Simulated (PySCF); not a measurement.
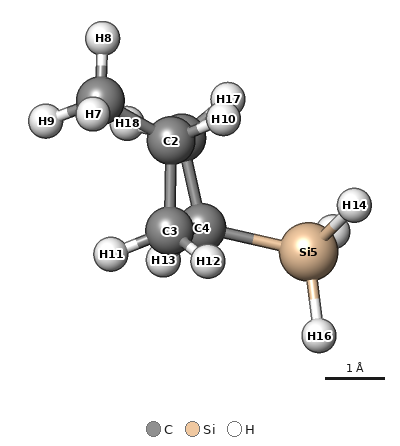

The starting structure (ball-and-stick view, seen at a tilt; atoms are numbered from 1 in the order of the input). Bond lengths as drawn: C–C 1.49 to 1.59 Å, C–H 1.07 to 1.12 Å, C–Si 1.87 Å and H–Si 1.46 to 1.47 Å.

C$_{5}$H$_{12}$Si: geometry relaxation

The run: geometry relaxation of C$_{5}$H$_{12}$Si. Method and program: PBE0-D3(BJ)/def2-SVP geometry optimisation, gas phase (PySCF 2.14.0).

It belongs to a series of runs on one base structure; here: constitutional isomer.

Input:
```
{"job": {"xc": "PBE0", "basis": "def2-SVP", "d3": "d3bj", "grid": 1, "shake": 0.01, "kind": "geom"}, "charge": 0, "multiplicity": 1}
C     -2.391240    -0.190450     0.279970
C     -0.936920    -0.442090     0.079120
C     -0.242730     0.332840    -1.051430
C      0.950560     0.682850    -0.068500
Si     2.508300    -0.323050    -0.332140
C      0.029190     0.197320     1.096590
H     -2.973280    -0.538900    -0.572570
H     -2.758820    -0.650660     1.171760
H     -2.594250     0.909770     0.389440
H     -0.766720    -1.515660     0.000210
H     -0.795710     1.208360    -1.353270
H      0.054400    -0.242580    -1.918330
H      1.113440     1.758950    -0.030430
H      2.171800    -1.741270    -0.367390
H      3.413420    -0.073270     0.800270
H      3.132260     0.105630    -1.575920
H      0.495960    -0.481290     1.807630
H     -0.437170     1.015470     1.659260
```

The first line tells a small driver script what to run in PySCF; the rest is the geometry in Å.

Launched with:
```bash
OMP_NUM_THREADS=1 python <driver script> task.json out
```

Log:
```
step   0  E = -486.62846586  max force = 0.029919
step   1  E = -486.63467383  max force = 0.002879
step   2  E = -486.63480917  max force = 0.001261
step   3  E = -486.63486509  max force = 0.001003
step   4  E = -486.63491934  max force = 0.001725
step   5  E = -486.63498231  max force = 0.001938
step   6  E = -486.63502621  max force = 0.001703
step   7  E = -486.63505400  max force = 0.001300
step   8  E = -486.63506311  max force = 0.000472
step   9  E = -486.63506454  max force = 0.000142
optimisation converged
```

Trajectory as extended XYZ (Å, eV, eV/Å), 10 frames, from step=0 to step=9:
```
18
Properties=species:S:1:pos:R:3:forces:R:3 step=0 energy=-13241.83503
C    -2.3912   -0.1905    0.2800   -0.2103   1.4728  -0.4957
C    -0.9369   -0.4421    0.0791    0.3297   0.4951   0.1803
C    -0.2427    0.3328   -1.0514    1.1576  -0.4512   0.9164
C     0.9506    0.6828   -0.0685   -1.5385  -0.1913  -0.1391
Si    2.5083   -0.3231   -0.3321   -0.4865   0.8014   0.4533
C     0.0292    0.1973    1.0966    0.2977  -0.1427  -0.4026
H    -2.9733   -0.5389   -0.5726   -0.3052  -0.1853  -0.2674
H    -2.7588   -0.6507    1.1718   -0.4489  -0.6329   0.9435
H    -2.5943    0.9098    0.3894    0.1330  -0.6008  -0.1198
H    -0.7667   -1.5157    0.0002    0.1980  -0.4069  -0.0979
H    -0.7957    1.2084   -1.3533   -0.3638   0.6028  -0.2760
H     0.0544   -0.2426   -1.9183   -0.0639  -0.2923  -0.6969
H     1.1134    1.7590   -0.0304    0.5024   0.3332  -0.0070
H     2.1718   -1.7413   -0.3674   -0.1417  -0.7284  -0.0912
H     3.4134   -0.0733    0.8003    0.4153  -0.0099   0.3235
H     3.1323    0.1056   -1.5759    0.4300   0.0708  -0.6786
H     0.4960   -0.4813    1.8076    0.1036  -0.2920   0.4352
H    -0.4372    1.0155    1.6593   -0.0086   0.1575   0.0200
18
Properties=species:S:1:pos:R:3:forces:R:3 step=1 energy=-13242.00396
C    -2.6087   -0.0920    0.2042   -0.0621  -0.0988   0.1480
C    -1.1224   -0.3127    0.0311   -0.0395  -0.1083   0.0076
C    -0.4014    0.4571   -1.0933    0.0297   0.1306  -0.1077
C     0.7358    0.8264   -0.0993   -0.0950   0.0817  -0.0347
Si    2.3386   -0.1287   -0.3364   -0.0156  -0.1134  -0.0624
C    -0.1686    0.3293    1.0591    0.0267   0.0004   0.1180
H    -3.1819   -0.5069   -0.6395    0.0028  -0.0204  -0.0243
H    -2.9856   -0.5665    1.1305    0.0699   0.0571  -0.1402
H    -2.8394    0.9829    0.2640   -0.0090   0.0506   0.0169
H    -0.9153   -1.3943   -0.0552    0.0026   0.0604   0.0048
H    -0.9707    1.3471   -1.4212    0.0740  -0.1177   0.0435
H    -0.1293   -0.1185   -1.9948   -0.0177   0.0304   0.0313
H     0.9631    1.9042   -0.0619    0.0549  -0.0118   0.0016
H     2.0173   -1.5923   -0.4047    0.0369   0.0112   0.0053
H     3.2950    0.0895    0.7935   -0.0281   0.0224   0.0246
H     3.0229    0.2560   -1.6130   -0.0368   0.0129   0.0227
H     0.2796   -0.3469    1.8072   -0.0160   0.0277  -0.0212
H    -0.6447    1.1609    1.6054    0.0223  -0.0148  -0.0339
18
Properties=species:S:1:pos:R:3:forces:R:3 step=2 energy=-13242.00764
C    -2.6080   -0.0970    0.2043   -0.0213  -0.0107   0.0166
C    -1.1204   -0.3087    0.0310   -0.0234   0.0031  -0.0040
C    -0.3999    0.4653   -1.0940    0.0224   0.0100  -0.0126
C     0.7361    0.8294   -0.1003   -0.0648   0.0397  -0.0032
Si    2.3304   -0.1395   -0.3376   -0.0003  -0.0446  -0.0112
C    -0.1682    0.3365    1.0606    0.0266  -0.0155   0.0198
H    -3.1762   -0.5146   -0.6423    0.0038   0.0026  -0.0038
H    -2.9778   -0.5782    1.1245    0.0072   0.0002  -0.0161
H    -2.8472    0.9775    0.2701    0.0035  -0.0089   0.0038
H    -0.9086   -1.3874   -0.0565    0.0173   0.0068   0.0028
H    -0.9662    1.3527   -1.4201   -0.0054  -0.0100   0.0163
H    -0.1288   -0.1087   -1.9952   -0.0060   0.0062  -0.0062
H     0.9746    1.9047   -0.0633    0.0546  -0.0121  -0.0005
H     2.0154   -1.6034   -0.4036    0.0124   0.0047   0.0028
H     3.2791    0.0856    0.7978   -0.0079   0.0069   0.0102
H     3.0120    0.2487   -1.6125   -0.0079   0.0063  -0.0012
H     0.2797   -0.3381    1.8087   -0.0020   0.0089   0.0073
H    -0.6417    1.1699    1.6041   -0.0087   0.0063  -0.0208
18
Properties=species:S:1:pos:R:3:forces:R:3 step=3 energy=-13242.00916
C    -2.6072   -0.1042    0.2039    0.0135   0.0067  -0.0384
C    -1.1178   -0.3032    0.0300   -0.0115   0.0467   0.0011
C    -0.4000    0.4763   -1.0943    0.0159  -0.0516   0.0217
C     0.7380    0.8330   -0.1017   -0.0447   0.0039   0.0050
Si    2.3237   -0.1517   -0.3370    0.0035   0.0065   0.0124
C    -0.1679    0.3463    1.0606    0.0194  -0.0279  -0.0252
H    -3.1701   -0.5223   -0.6463    0.0008   0.0096   0.0029
H    -2.9716   -0.5948    1.1192   -0.0180  -0.0214   0.0327
H    -2.8558    0.9677    0.2768    0.0029  -0.0099   0.0003
H    -0.8978   -1.3795   -0.0589    0.0216  -0.0125   0.0017
H    -0.9674    1.3630   -1.4154   -0.0257   0.0367   0.0100
H    -0.1318   -0.0951   -1.9976   -0.0036   0.0060  -0.0202
H     0.9926    1.9046   -0.0650    0.0379  -0.0059  -0.0026
H     2.0087   -1.6149   -0.3998   -0.0034  -0.0031   0.0002
H     3.2666    0.0766    0.8030    0.0029  -0.0028  -0.0032
H     3.0056    0.2359   -1.6114    0.0072  -0.0015  -0.0059
H     0.2787   -0.3254    1.8114   -0.0015   0.0069   0.0220
H    -0.6422    1.1824    1.5984   -0.0171   0.0135  -0.0144
18
Properties=species:S:1:pos:R:3:forces:R:3 step=4 energy=-13242.01064
C    -2.6047   -0.1166    0.2023    0.0310   0.0126  -0.0585
C    -1.1128   -0.2951    0.0285   -0.0076   0.0634   0.0065
C    -0.4008    0.4935   -1.0937    0.0050  -0.0887   0.0288
C     0.7412    0.8379   -0.1035   -0.0026  -0.0196   0.0137
Si    2.3144   -0.1696   -0.3353    0.0006   0.0409   0.0251
C    -0.1683    0.3620    1.0599    0.0115  -0.0343  -0.0499
H    -3.1599   -0.5337   -0.6535   -0.0030   0.0113   0.0061
H    -2.9631   -0.6221    1.1111   -0.0279  -0.0259   0.0486
H    -2.8674    0.9510    0.2859    0.0018  -0.0099  -0.0014
H    -0.8786   -1.3682   -0.0625    0.0218  -0.0172  -0.0005
H    -0.9706    1.3825   -1.4029   -0.0263   0.0537   0.0125
H    -0.1385   -0.0706   -2.0034   -0.0057   0.0120  -0.0264
H     1.0202    1.9036   -0.0680    0.0091   0.0018  -0.0032
H     1.9919   -1.6307   -0.3928   -0.0145  -0.0079  -0.0026
H     3.2531    0.0583    0.8086    0.0116  -0.0094  -0.0124
H     3.0000    0.2113   -1.6095    0.0157  -0.0079  -0.0057
H     0.2748   -0.3025    1.8190   -0.0043   0.0093   0.0292
H    -0.6468    1.2034    1.5855   -0.0161   0.0159  -0.0099
18
Properties=species:S:1:pos:R:3:forces:R:3 step=5 energy=-13242.01236
C    -2.5992   -0.1377    0.1983    0.0333   0.0091  -0.0509
C    -1.1036   -0.2826    0.0263   -0.0100   0.0586   0.0124
C    -0.4022    0.5212   -1.0915   -0.0042  -0.0996   0.0181
C     0.7475    0.8450   -0.1053    0.0578  -0.0299   0.0186
Si    2.2999   -0.1982   -0.3317   -0.0069   0.0524   0.0266
C    -0.1696    0.3881    1.0584   -0.0022  -0.0345  -0.0563
H    -3.1425   -0.5520   -0.6663   -0.0049   0.0076   0.0063
H    -2.9499   -0.6662    1.0974   -0.0242  -0.0181   0.0407
H    -2.8843    0.9225    0.2983   -0.0007  -0.0043  -0.0022
H    -0.8451   -1.3501   -0.0680    0.0181  -0.0124  -0.0025
H    -0.9752    1.4171   -1.3755   -0.0133   0.0490   0.0177
H    -0.1516   -0.0262   -2.0148   -0.0092   0.0181  -0.0237
H     1.0627    1.9011   -0.0723   -0.0314   0.0113  -0.0028
H     1.9567   -1.6547   -0.3811   -0.0193  -0.0084  -0.0047
H     3.2379    0.0227    0.8142    0.0160  -0.0126  -0.0167
H     2.9939    0.1658   -1.6064    0.0170  -0.0111  -0.0026
H     0.2652   -0.2610    1.8357   -0.0078   0.0106   0.0270
H    -0.6564    1.2398    1.5598   -0.0081   0.0143  -0.0049
18
Properties=species:S:1:pos:R:3:forces:R:3 step=6 energy=-13242.01355
C    -2.5936   -0.1548    0.1938    0.0179  -0.0009  -0.0214
C    -1.0956   -0.2729    0.0250   -0.0133   0.0325   0.0112
C    -0.4025    0.5428   -1.0881   -0.0077  -0.0665   0.0011
C     0.7542    0.8497   -0.1054    0.0876  -0.0207   0.0143
Si    2.2887   -0.2216   -0.3285   -0.0111   0.0306   0.0150
C    -0.1713    0.4095    1.0572   -0.0129  -0.0222  -0.0345
H    -3.1275   -0.5669   -0.6775   -0.0032   0.0012   0.0035
H    -2.9400   -0.6999    1.0858   -0.0098  -0.0030   0.0158
H    -2.8963    0.8992    0.3052   -0.0018   0.0014  -0.0020
H    -0.8168   -1.3356   -0.0713    0.0101  -0.0026  -0.0029
H    -0.9767    1.4471   -1.3462    0.0022   0.0244   0.0155
H    -0.1639    0.0136   -2.0253   -0.0097   0.0158  -0.0122
H     1.0933    1.8987   -0.0749   -0.0497   0.0141  -0.0012
H     1.9212   -1.6726   -0.3726   -0.0132  -0.0036  -0.0040
H     3.2320   -0.0131    0.8151    0.0115  -0.0091  -0.0115
H     2.9904    0.1243   -1.6044    0.0090  -0.0074   0.0004
H     0.2540   -0.2237    1.8530   -0.0078   0.0075   0.0139
H    -0.6654    1.2711    1.5348    0.0018   0.0084  -0.0010
18
Properties=species:S:1:pos:R:3:forces:R:3 step=7 energy=-13242.01431
C    -2.5911   -0.1606    0.1909   -0.0006  -0.0093   0.0063
C    -1.0923   -0.2694    0.0252   -0.0083   0.0046   0.0036
C    -0.4014    0.5501   -1.0852   -0.0065  -0.0131  -0.0071
C     0.7590    0.8504   -0.1037    0.0668  -0.0067   0.0040
Si    2.2855   -0.2318   -0.3273   -0.0092   0.0002   0.0002
C    -0.1723    0.4177    1.0568   -0.0157  -0.0033  -0.0024
H    -3.1214   -0.5731   -0.6824   -0.0003  -0.0033   0.0003
H    -2.9380   -0.7094    1.0814    0.0038   0.0082  -0.0060
H    -2.9000    0.8914    0.3039   -0.0009   0.0041  -0.0015
H    -0.8053   -1.3303   -0.0712    0.0023   0.0044  -0.0021
H    -0.9740    1.4605   -1.3281    0.0099  -0.0016   0.0062
H    -0.1699    0.0321   -2.0306   -0.0066   0.0076  -0.0011
H     1.1010    1.8986   -0.0745   -0.0362   0.0075   0.0003
H     1.9009   -1.6789   -0.3713   -0.0035   0.0011  -0.0015
H     3.2366   -0.0353    0.8116    0.0027  -0.0029  -0.0023
H     2.9902    0.1040   -1.6046   -0.0007  -0.0010   0.0016
H     0.2461   -0.2066    1.8634   -0.0044   0.0022   0.0008
H    -0.6692    1.2852    1.5216    0.0072   0.0013   0.0008
18
Properties=species:S:1:pos:R:3:forces:R:3 step=8 energy=-13242.01455
C    -2.5912   -0.1586    0.1900   -0.0071  -0.0080   0.0110
C    -1.0924   -0.2691    0.0260   -0.0021  -0.0025  -0.0016
C    -0.3999    0.5491   -1.0839   -0.0022   0.0102  -0.0041
C     0.7614    0.8492   -0.1019    0.0243   0.0007  -0.0010
Si    2.2862   -0.2337   -0.3280   -0.0034  -0.0104  -0.0050
C    -0.1725    0.4175    1.0574   -0.0087   0.0031   0.0103
H    -3.1213   -0.5734   -0.6822    0.0006  -0.0033  -0.0003
H    -2.9395   -0.7038    1.0822    0.0057   0.0075  -0.0082
H    -2.8992    0.8942    0.2992   -0.0001   0.0028  -0.0015
H    -0.8060   -1.3302   -0.0697    0.0003   0.0047  -0.0016
H    -0.9702    1.4620   -1.3237    0.0065  -0.0080   0.0002
H    -0.1705    0.0336   -2.0310   -0.0025   0.0008   0.0019
H     1.0968    1.8993   -0.0728   -0.0111   0.0012   0.0004
H     1.8949   -1.6790   -0.3743    0.0012   0.0019   0.0001
H     3.2422   -0.0439    0.8080   -0.0018  -0.0002   0.0020
H     2.9902    0.1007   -1.6060   -0.0036   0.0015   0.0009
H     0.2432   -0.2059    1.8662   -0.0010  -0.0011  -0.0033
H    -0.6681    1.2867    1.5204    0.0049  -0.0011  -0.0002
18
Properties=species:S:1:pos:R:3:forces:R:3 step=9 energy=-13242.01459
C    -2.5912   -0.1570    0.1898   -0.0039  -0.0032   0.0049
C    -1.0924   -0.2677    0.0263   -0.0020   0.0013  -0.0014
C    -0.3990    0.5500   -1.0833    0.0003   0.0073  -0.0002
C     0.7630    0.8486   -0.1012    0.0028   0.0029  -0.0006
Si    2.2854   -0.2368   -0.3287    0.0001  -0.0061  -0.0032
C    -0.1723    0.4182    1.0579   -0.0024   0.0006   0.0070
H    -3.1211   -0.5739   -0.6816    0.0003  -0.0018   0.0005
H    -2.9393   -0.7004    1.0830    0.0027   0.0038  -0.0025
H    -2.8994    0.8960    0.2969    0.0001   0.0009  -0.0016
H    -0.8061   -1.3288   -0.0692    0.0004   0.0018  -0.0018
H    -0.9677    1.4637   -1.3225    0.0023  -0.0036  -0.0008
H    -0.1706    0.0349   -2.0309   -0.0003  -0.0014   0.0010
H     1.0972    1.8989   -0.0720   -0.0002  -0.0008   0.0000
H     1.8907   -1.6810   -0.3762    0.0010   0.0004   0.0001
H     3.2427   -0.0503    0.8067   -0.0014  -0.0006   0.0016
H     2.9887    0.0976   -1.6070   -0.0020   0.0008   0.0001
H     0.2421   -0.2056    1.8670    0.0002  -0.0017  -0.0022
H    -0.6664    1.2883    1.5207    0.0020  -0.0006  -0.0008
```

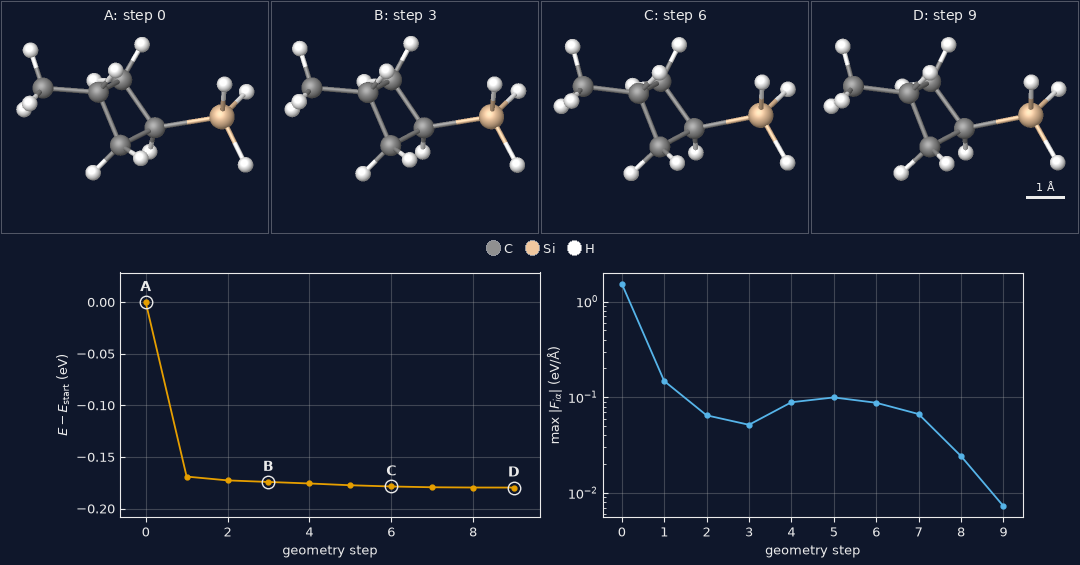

Frames of the relaxation (ball-and-stick view, seen at a tilt) above the curves, on which the letters mark them (steps are counted from 0).

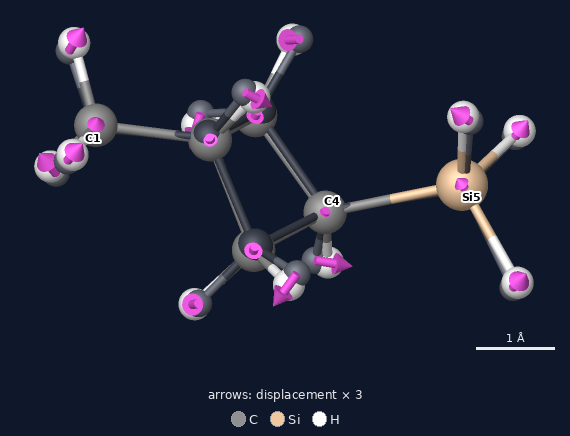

Start (faint) and end (solid) with the displacements as pink arrows, magnified 3 times (ball-and-stick view, seen at a tilt). The two geometries are laid on each other by the best rigid fit. After 9 geometry steps the energy has fallen by 0.180 eV. The largest force component goes from 1.5 to 0.0073 eV/Å. The largest moves after the best rigid fit, 0.18 Å, are those of H12 and H17. By element the largest moves are H 0.18 Å, C 0.10 Å, Si 0.07 Å. Among the contacts that change: Si5–H14 1.458 → 1.498 Å, C3–C4 1.585 → 1.550 Å, C1–H8 1.069 → 1.102 Å, Si5–H15 1.471 → 1.497 Å. Among the angles that change: Si5–C4–H13 114.3° → 107.9°, C3–C4–H13 110.6° → 115.3°, C4–C3–H12 114.0° → 118.6°. (Atoms are counted from 1 in the order of the input.)

Summary:

| quantity | value |
| --- | --- |
| outcome | converged |
| total energy | −486.635065 hartree |
| dipole moment | 0.98 D |
| point group | Cs |
| hardware | 1 CPU thread, shared host |
| wall time | 1.9 min |
| peak memory | 0.6 GiB |

Hardware: one thread of Arm Neoverse V1. The machine was shared with other jobs.
